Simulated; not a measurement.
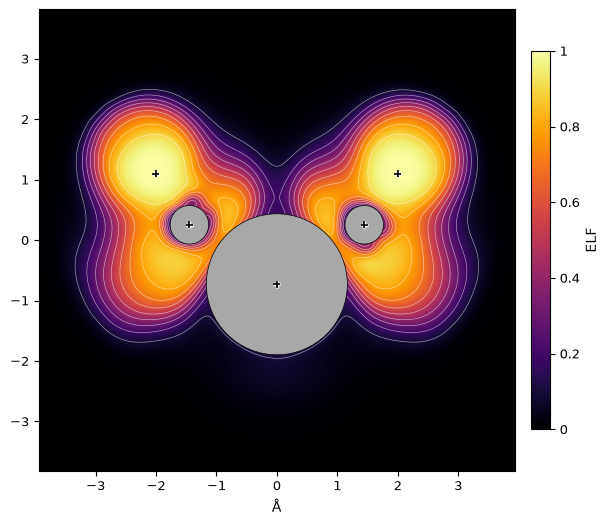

The ELF on a plane through atoms (crosses mark nuclei in the plane; grey discs cover the cores).

These are results of isolated molecule in a Gaussian basis; Kohn-Sham density functional theory, functional PBE0, not measurements.

Candidates:
A. Cl3GeH3OSi
B. CH6O3Zr
C. H4N2O2W

Which system is this?

Answer. Candidate C: H4N2O2W on the plane of atoms N1, W5 and N2, which holds N, W and H. W–N (1.75 Å): the ELF peaks at about 0.75 in the valence shell of N, 0.5 Å from its nucleus, and drops to about 0.30 between the two atoms. N–H (1.01 Å): the ELF climbs to about 1 towards the hydrogen, as it does in any bond to H (a covalent bond by its length).

Time and hardware: 3 timed runs behind this took 6.9 to 12 s of wall time each, on 2 threads of various Arm Neoverse and Intel Xeon processors. Shared hosts; development build.
